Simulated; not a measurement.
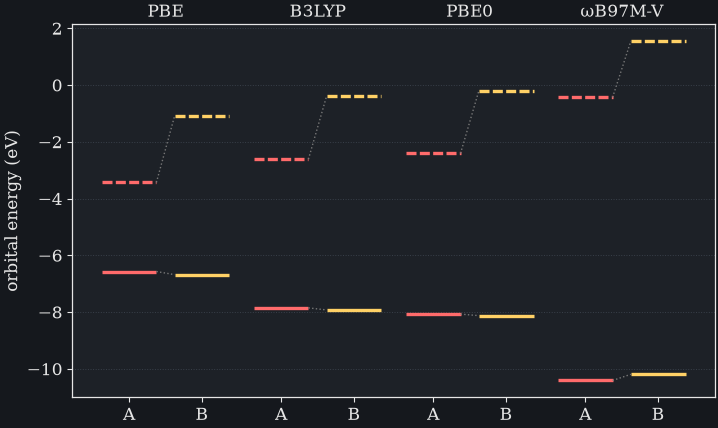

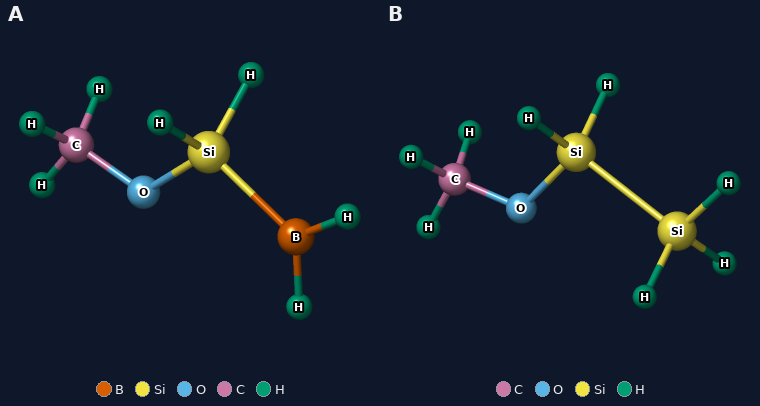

One change: A, CH₇BOSi (SMILES B[SiH2]OC), becomes B, CH₈OSi₂ (SMILES CO[SiH2][SiH3]). BH₂ on Si is replaced by SiH₃. HOMO (solid) and LUMO (dashed) computed in def2-TZVPP at PBE0-D4/def2-TZVP geometries, both minima by their frequencies, gas phase. Empty levels above zero depend strongly on the basis.

What does the change do to HOMO and LUMO?

PBE: the HOMO falls by 0.11 eV, the LUMO rises by 2.35 eV, and the separation goes from 3.14 to 5.60 eV. B3LYP: the HOMO falls by 0.07 eV, the LUMO rises by 2.24 eV, and the separation goes from 5.24 to 7.55 eV. PBE0: the HOMO falls by 0.05 eV, the LUMO rises by 2.20 eV, and the separation goes from 5.66 to 7.92 eV. ωB97M-V: the HOMO rises by 0.22 eV, the LUMO rises by 1.98 eV, and the separation goes from 9.98 to 11.74 eV.

Do the functionals agree on the effect?

Not on every direction; the HOMO shift lies between −0.11 and 0.22 eV and the LUMO shift between 1.98 and 2.35 eV, while the separations themselves differ by up to 6.8 eV between functionals.

Caveats: one conformer of each flexible molecule.
